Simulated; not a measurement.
# Stretching a chain: zigzag Pt chain

Runs of a zigzag Pt chain, by PBE; each point is a run of its own. Spin–orbit coupling is left out.

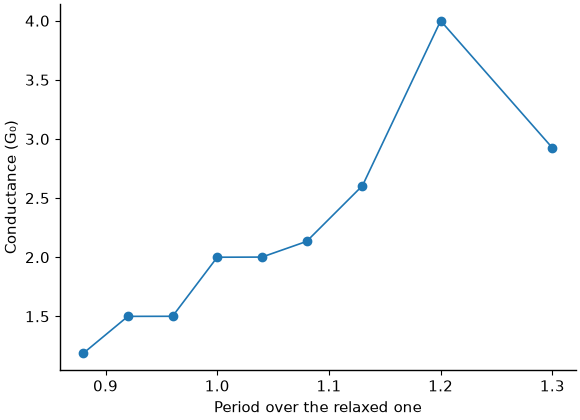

At the relaxed period the conductance is 2.00 G₀; squeezed to 0.88 of it the chain has 1.19 and drawn out to 1.30 it has 2.92. The sizes of the chain's magnetic moments add up to 1.4 μB a cell at 0.88 and 2.4 at 1.3. They change most between 1.2 and 1.3, from 0.0 to 2.4 μB, where the conductance goes from 4.00 to 2.92 G₀; runs started from other moments may change elsewhere. The atoms stay evenly spaced along the axis here, where a real chain might bend, pair up or break. The values count the open channels of a perfect chain, without contacts. Thermal smearing or an odd number of channels over both spins keeps some of them from being whole numbers.

Unless a measurement is named, the values are calculated.

Wall times in the study that this comes from, which may hold more runs than are used here (SCF and transmission, PBE, spin-polarised, Pt, 2 atoms, cutoff 420 eV), all on 4 threads of Intel Xeon Platinum 8488C (Sapphire Rapids), shared host:

| k-mesh | runs | wall time |
| --- | --- | --- |
| 1×1×22 | 1 | 2.1 min |
| 1×1×21 | 1 | 1.7 min |
| 1×1×20 | 1 | 1.7 min |
| 1×1×19 | 2 | 71 to 87 s each |
| 1×1×18 | 1 | 71 s |
| 1×1×17 | 1 | 53 s |
| 1×1×16 | 1 | 71 s |
| 1×1×15 | 1 | 44 s |
